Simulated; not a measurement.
# H₄O₂Sn···H₂: what the fields show

Input

```
crystal:
  periodic: [false, false, false]
  atoms:
    - { symbol: Sn, position_ang: [0.475933, 0.268332, -0.358523] }
    - { symbol: H, position_ang: [-0.996036, 0.313705, 2.196569] }
    - { symbol: H, position_ang: [1.494322, 0.290693, -1.720633] }
    - { symbol: O, position_ang: [-1.122312, 1.241993, -0.938894] }
    - { symbol: H, position_ang: [-1.809245, 1.415543, -0.313322] }
    - { symbol: H, position_ang: [0.08467, -1.261184, 0.257651] }
    - { symbol: O, position_ang: [1.327868, 1.288769, 1.086367] }
    - { symbol: H, position_ang: [1.898333, 2.003838, 0.848604] }
    - { symbol: H, position_ang: [-0.430633, 0.732611, 2.314982] }
basis:
  gaussian: { orbitals: def2-SVP }
hamiltonian:
  xc: hf
relax:
  f_tol: 0.03
  max_steps: 50
output:
  orbitals: {}
```

Run with:

```sh
dft run input.yaml --threads 2 --pin off --max-ram 3072MiB --backend cpu --events-out ev --progress --plain --runs-dir out
```

The fields are those of the run's last geometry, not of the input's.

Core potentials replace the inner electrons of Sn.

All numbers below come from RHF/def2-SVP.

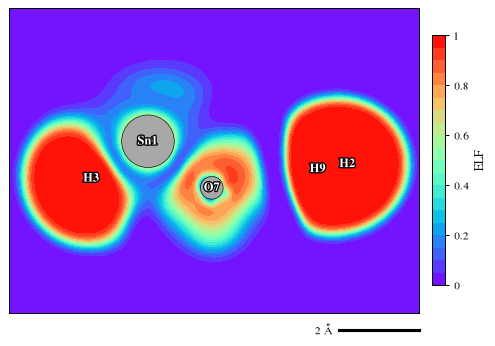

Figure 1. ELF on the plane of atoms H3, Sn1 and O7. Grey discs cover the atomic cores.

**What does the map show?**

The section cuts through Sn, H and O sites. O7···H9 (2.66 Å): the ELF dips to about 0 between them; a weak contact between the two molecules. Sn–O (1.96 Å): the ELF peaks at about 0.85 in the valence shell of O, 0.6 Å from its nucleus, and drops to about 0.10 between the two atoms. H–H (0.75 Å): the ELF is about 1 at the midpoint. Sn–H (1.70 Å): the ELF climbs to about 1 towards the hydrogen. The ELF also peaks beside O7, away from the bonds: lone-pair regions.

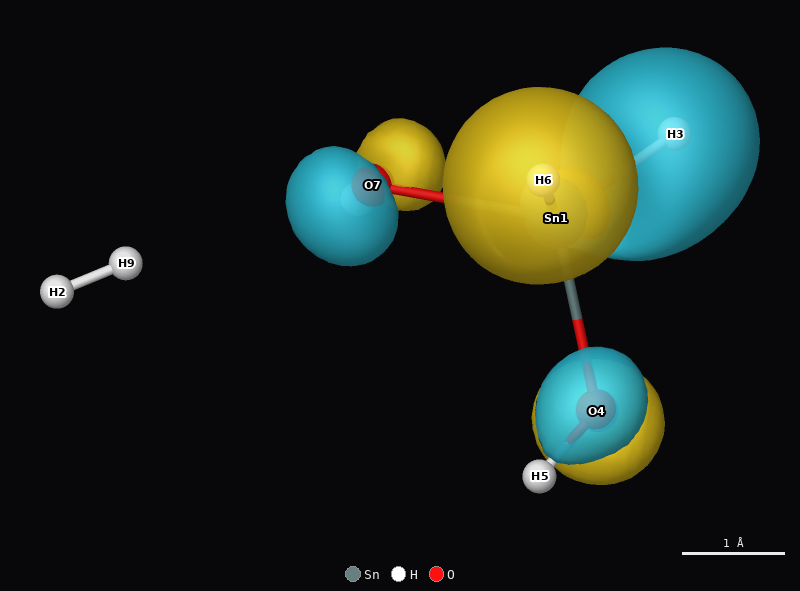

Figure 2. The HOMO at ±0.15 Å⁻³ᐟ² (yellow and cyan are the two phases), seen at a tilt.

**What is the character of this orbital?**

It lies mainly on Sn1 (about 30 %), H6 (about 20 %), H3 (about 20 %), O4 (about 15 %) and O7 (about 10 %). Its energy is −12.29 eV.

A run of the calculation behind this (9 atoms in its input) took 78 s (wall time) on 2 threads of Intel Xeon Platinum 8259CL (Skylake/Cascade Lake), with a peak memory of 0.18 GiB. The host was shared, so the time is rough. The program was a development build.
